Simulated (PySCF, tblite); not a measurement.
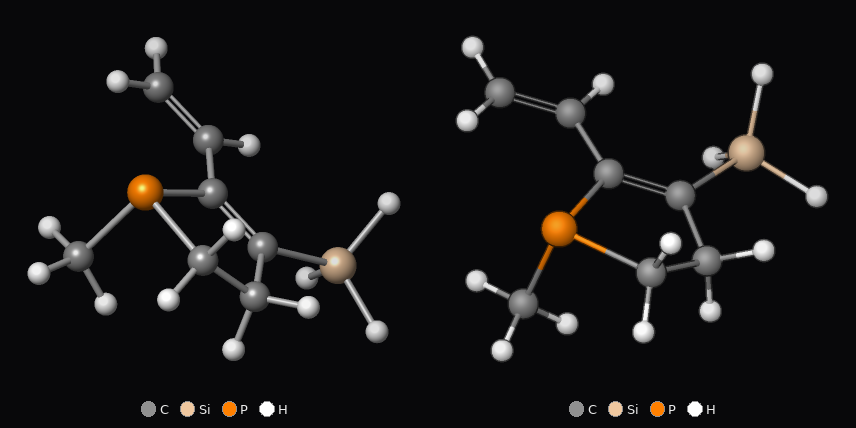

Both panels show the same species.

The computed structure is the end point of a GFN2-xTB optimisation. A GFN2-xTB frequency run at this geometry shows a minimum.

**Count the atoms of each element.**

C7H13PSi, 22 atoms: 7 carbon, 13 hydrogen, 1 phosphorus and 1 silicon.

**What is the point group of this geometry?**

C1.

The parts below concern this one geometry. Atoms keep their numbers from picture to picture.

Geometry

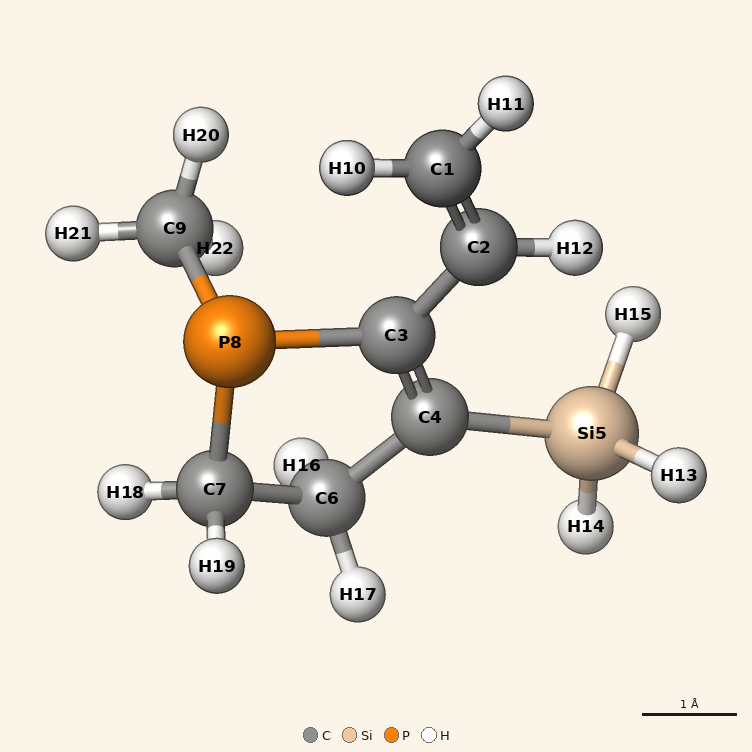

A GFN2-xTB frequency run at this geometry shows a minimum.

Give the bond lengths. Leave out bonds to hydrogen.

```csv
bond,length (Å),order
C1–C2,1.329,double
C2–C3,1.443,single
C3–C4,1.345,double
C3–P8,1.843,single
C4–Si5,1.884,single
C4–C6,1.503,single
C6–C7,1.532,single
C7–P8,1.864,single
P8–C9,1.861,single
```

Ring current

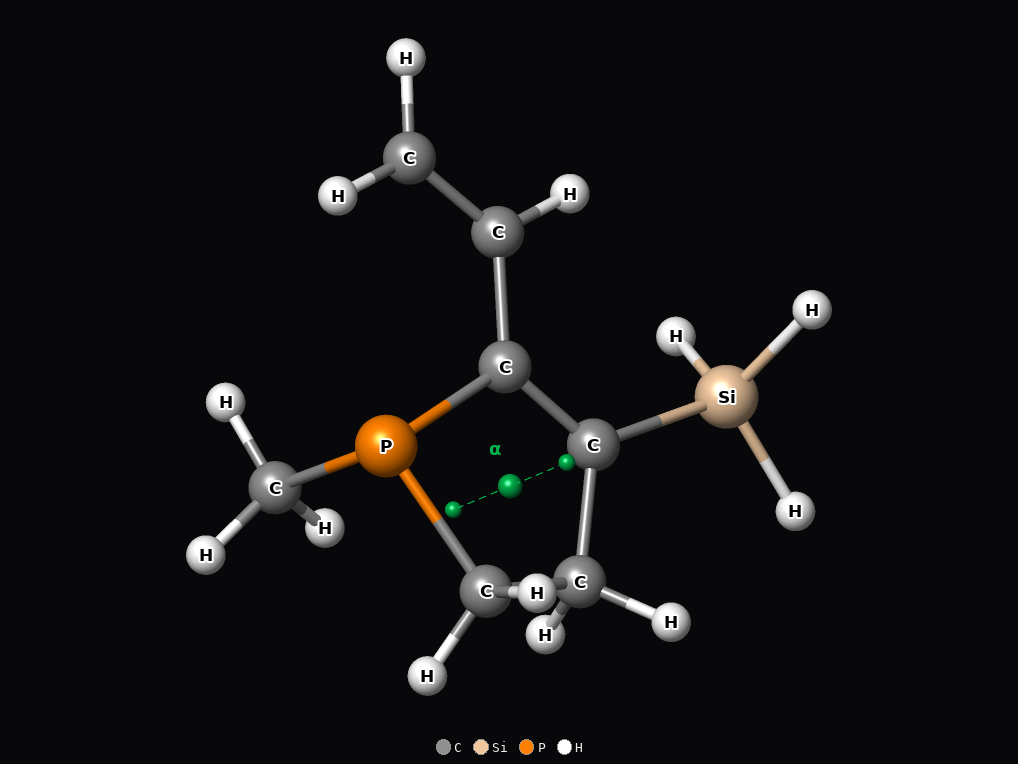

The small points mark where nucleus-independent chemical shifts (NICS) were computed: at the centre of each lettered ring and 1 Å above and below it. A GFN2-xTB frequency run at this geometry shows a minimum. Method: GIAO PBE0/pcSseg-1 NMR shielding, non-relativistic, gas phase (PySCF 2.14.0).

Give NICS(0), NICS(1) and the out-of-plane component NICS(1)zz for each ring (means of the two sides).

```json
{"ring": "α", "members": "C4P", "NICS(0)": "−2.2", "NICS(1)": "−3.3", "NICS(1)zz": "−3.0"}
```

Values in ppm.

**What do the values say about the ring currents?**

Ring α: weak, as in a non-aromatic ring. NICS is one index among several.

Electronic properties

A GFN2-xTB frequency run at this geometry shows a minimum. Method: PBE0/pcSseg-1, gas phase (PySCF 2.14.0).

Predict the main results.

- dipole moment: 1.15 D
- HOMO energy (Kohn–Sham orbital): −6.39 eV
- LUMO energy (Kohn–Sham orbital): −1.20 eV
- HOMO–LUMO gap: 5.19 eV

NMR shielding

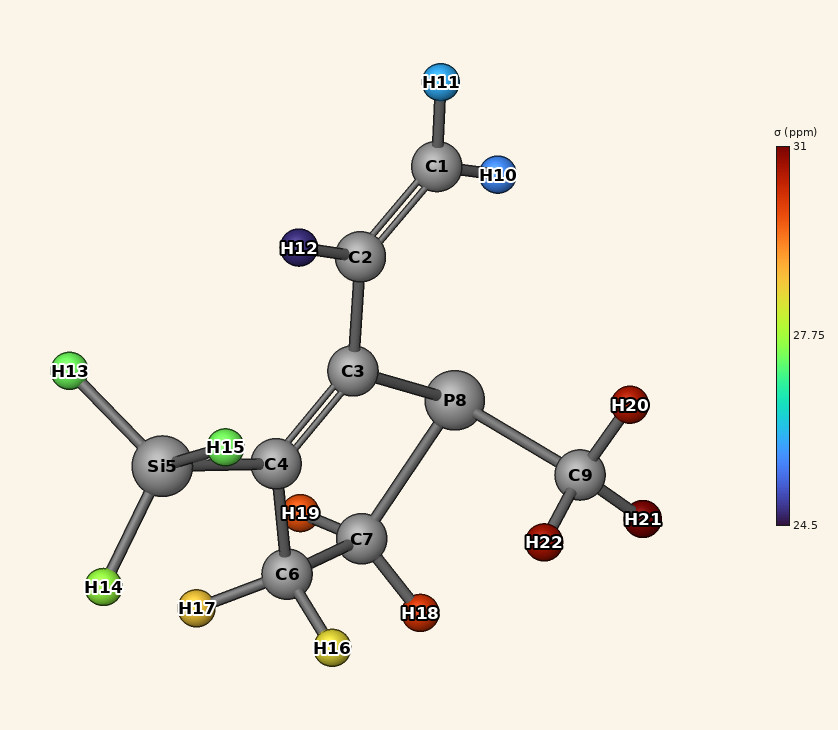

Atoms are coloured by their isotropic NMR shieldings (H only, the others grey). A GFN2-xTB frequency run at this geometry shows a minimum. Level of theory: GIAO PBE0/pcSseg-1 NMR shielding, non-relativistic, gas phase (PySCF 2.14.0).

**Which H atom is the most shielded (lowest chemical shift)?**

H21 (30.96 ppm).

**Which H atom is the least shielded (highest chemical shift)?**

H12 (24.76 ppm).

**How wide is the range of H shifts?**

6.20 ppm.

Give the isotropic NMR shieldings of the H atoms atom by atom.

```json
{"atom": "H10", "σ (ppm)": "25.68"}
{"atom": "H11", "σ (ppm)": "26.00"}
{"atom": "H12", "σ (ppm)": "24.76"}
{"atom": "H13", "σ (ppm)": "27.39"}
{"atom": "H14", "σ (ppm)": "27.66"}
{"atom": "H15", "σ (ppm)": "27.39"}
{"atom": "H16", "σ (ppm)": "28.44"}
{"atom": "H17", "σ (ppm)": "28.67"}
{"atom": "H18", "σ (ppm)": "30.09"}
{"atom": "H19", "σ (ppm)": "29.75"}
{"atom": "H20", "σ (ppm)": "30.50"}
{"atom": "H21", "σ (ppm)": "30.96"}
{"atom": "H22", "σ (ppm)": "30.64"}
```

The geometry is semi-empirical. Around P, Si such bond lengths and angles can be off by a tenth of an ångström or more and by several degrees, and values that hang on the shape move with them.

Wall times with 22 atoms in the input: PBE0/pcSseg-1 NMR shielding in PySCF, 84 s, on one thread of Arm Neoverse N1. The hosts were shared with other jobs, which can slow a run.
